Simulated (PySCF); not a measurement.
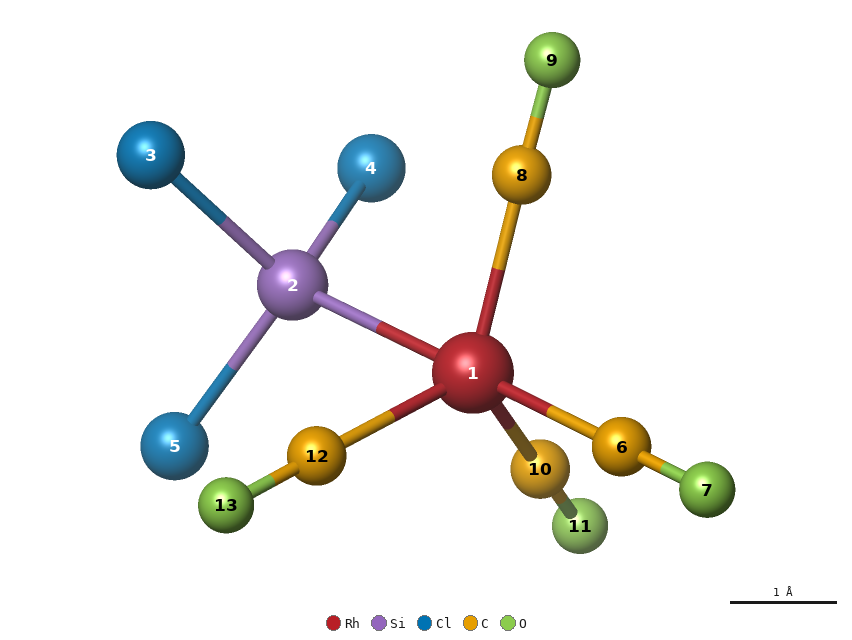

Atoms carry their numbers in the input. The species is neutral and a spin singlet. The computed structure is the end point of a PBE0-D3(BJ)/def2-SVP optimisation. No frequency run is at hand to confirm it as a minimum.

Which atoms are bonded, and how long are the bonds?

```tsv
bond	length (Å)
Rh1–Si2	2.376
Rh1–C6	1.964
Rh1–C8	1.947
Rh1–C10	1.947
Rh1–C12	1.947
Si2–Cl3	2.065
Si2–Cl4	2.065
Si2–Cl5	2.066
C6–O7	1.134
C8–O9	1.137
C10–O11	1.137
C12–O13	1.137
```

The PBE0-D3(BJ)/def2-SVP geometry optimisation behind this (13 atoms in its input) took 6.5 min of wall time on one thread of Arm Neoverse V2, with a peak memory of 1.3 GiB. The host was shared with other jobs, which can slow a run.
